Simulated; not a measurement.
# Band structure of MoSi₂N₄ bilayer

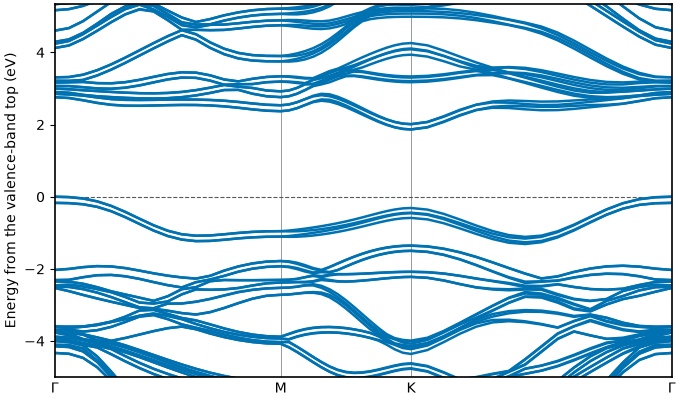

MoSi₂N₄ bilayer, a = 2.886 Å in the plane. These bands were computed with PBE and spin–orbit coupling (a plane-wave cutoff of 420 eV and 12 × 12 × 1 k-points). Zero is the top of the valence band.

On the lines shown, the highest filled state is at Γ, the lowest empty one at K. The gap between them is 1.86 eV and indirect; the smallest vertical gap is 2.18 eV, at K. PBE as a rule gives too small a gap, so the measured one is probably larger.

| point | highest filled (eV) | lowest empty (eV) | difference (eV) |
| --- | --- | --- | --- |
| Γ | 0.00 | 2.76 | 2.76 |
| M | −0.95 | 2.37 | 3.33 |
| K | −0.31 | 1.86 | 2.18 |

Run time: 7.4 min on 4 threads of Arm Neoverse N1, shared host (SCF and bands, PBE, spin-orbit, Si2MoN4, 14 atoms, k-mesh 12×12×1, cutoff 420 eV).
